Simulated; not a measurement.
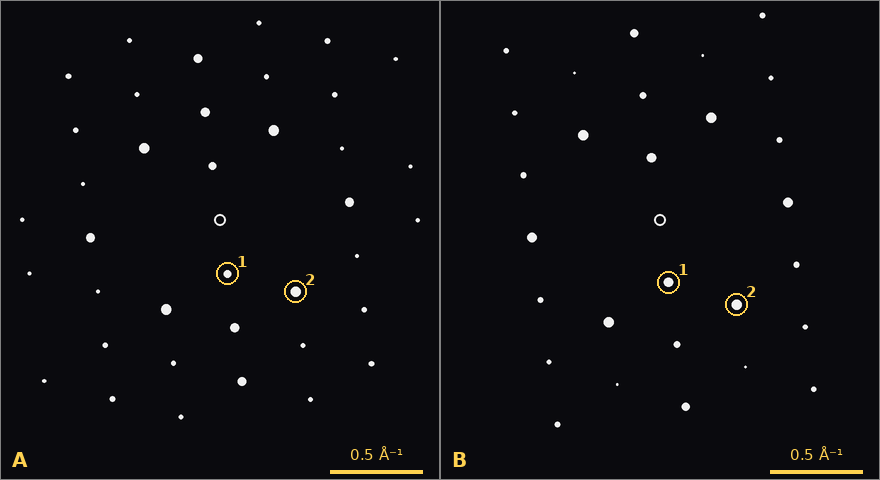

Kinematic electron diffraction patterns (200 kV, B = 0.5 Å², same scale) along [011] of the run's own cell, for the start and the end of one relaxation of B3C with DFT PBE, scalar-relativistic, plane waves, PAW. k mesh 12×12×10. The start is a generated model structure, and the relaxation ends in the nearest stationary point of its symmetry, not necessarily the ground state. Spot 1 is -1 0 0 and spot 2 is -1 -1 1 in both.

Start structure:

```
B C
1.0
     3.90703    0.00000    0.00000
    -1.95351    3.38359    0.00000
     0.00000    0.00000    4.04920
B C
6 2
Direct
  0.37037 0.37037 0.25000
  0.00000 0.37037 0.75000
  0.62963 0.00000 0.25000
  0.62963 0.62963 0.75000
  0.00000 0.62963 0.25000
  0.37037 0.00000 0.75000
  0.00000 0.00000 0.00000
  0.00000 0.00000 0.50000
```

> Which pattern belongs to the start structure, and which to the relaxed one?

A is the start: its cell gives d(1) = 3.384 Å, d(2) = 1.759 Å and an angle of 38.7°. B is the relaxed structure, with d(1) = 2.922 Å (-13.6 %), d(2) = 1.607 Å (-8.7 %) and 34.4°.

> Name reflections whose intensity changes strongly on relaxation.

2 -2 2 goes from 0.63 to 8.6 % of the strongest spot; 2 0 0 goes from 61 to 17 % of the strongest spot; 1 0 0 goes from 30 to 71 % of the strongest spot.

> What did the relaxation do to the structure and the energy?

The volume changed by -3.1 % to 6.49 Å³ an atom; with the mean shift removed, the atoms moved by up to 0.12 Å relative to the cell; the space group stayed P6_3/mcm (No. 193); the free energy fell by 780 meV an atom. Relaxed cell: a = 3.374 Å, b = 3.374 Å, c = 5.262 Å, α = 90.00°, β = 90.00°, γ = 120.00°.

Time and hardware: the PBE cell relaxation behind this (8 atoms in its input) took 1.9 min (wall time) on one thread of Arm Neoverse V2, with a peak memory of 0.38 GiB. Command: `dft run input.yaml --threads 1 --pin off --max-ram 2560MiB --backend cpu --events-out ev --progress --plain --runs-dir out`. The host was shared with other jobs. The program was a development build.
